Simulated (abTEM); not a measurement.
# Intensity of 1 −1 1 against tilt in CaO

CaO, cubic, space group Fm3̄m (No. 225); a = 4.838 Å. A beam of 300 keV electrons is tilted in steps through the Bragg condition of 1 −1 1 (1.0 on the axis, a tilt of 3.52 mrad), in a multislice simulation (abTEM) with the atoms at rest. It is also turned 46 mrad off the zone axis [110], so that at the Bragg condition 85 % or more of the intensity stays in the row of reflections through the direct beam and 1 −1 1.

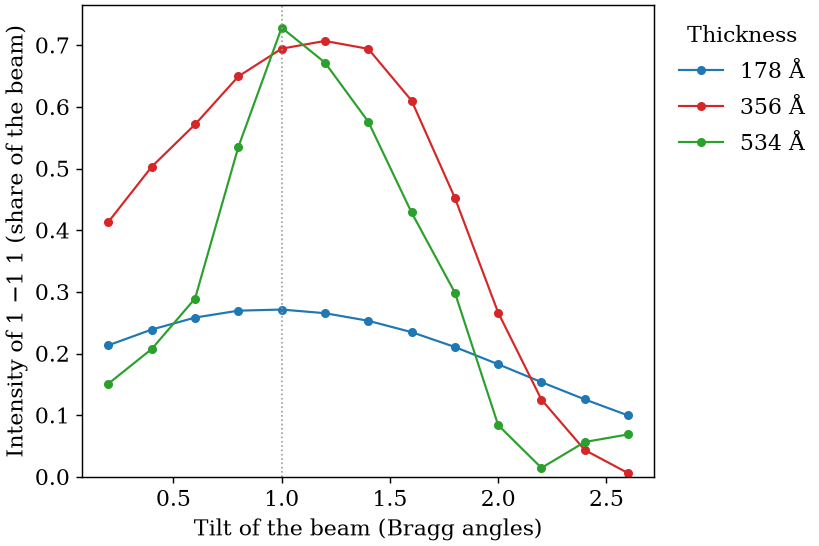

Behind 178 Å the curve is a single broad hump of 27 %. Behind 534 Å the highest value shown is 73 %, at the Bragg condition. With only the direct and one diffracted beam the curve would be the same on both sides of 1.0. Here it is 20.7 % at 0.4 and 42.9 % at 1.6, so other beams take part. The potential includes the change by bonding. With free atoms alone the curve for 534 Å would differ by up to 7 % of its highest value; such differences let electron diffraction measure bonding.

Run time: 26 s on 1 thread of Arm Neoverse V1, shared host (abTEM, rocking curves, CaO).
